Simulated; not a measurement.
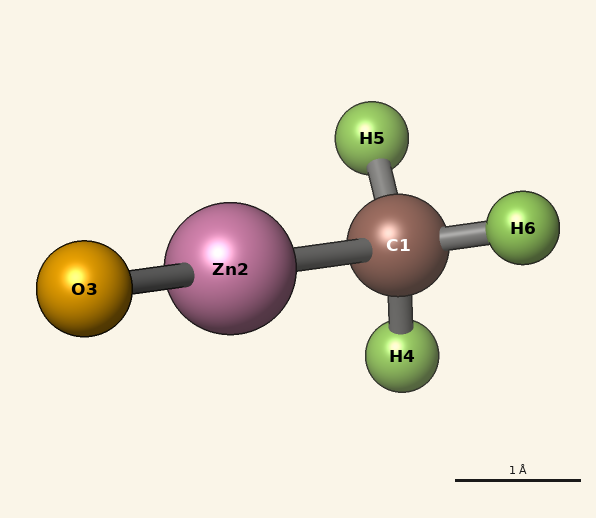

Charge −1, singlet. The geometry was computed by an optimisation with PBE0-D4/def2-TZVPD. No frequency run is at hand to confirm it as a minimum.

List the bonds and their lengths.

```
  bond  length (Å)
C1–Zn2       1.972
 C1–H4       1.096
 C1–H5       1.096
 C1–H6       1.096
Zn2–O3       1.715
```

Timing: the PBE0-D4/def2-TZVPD relaxation behind this (6 atoms in its input) took 23 s on 2 threads of Arm Neoverse V1. The host was shared with other jobs. The program was a development build.
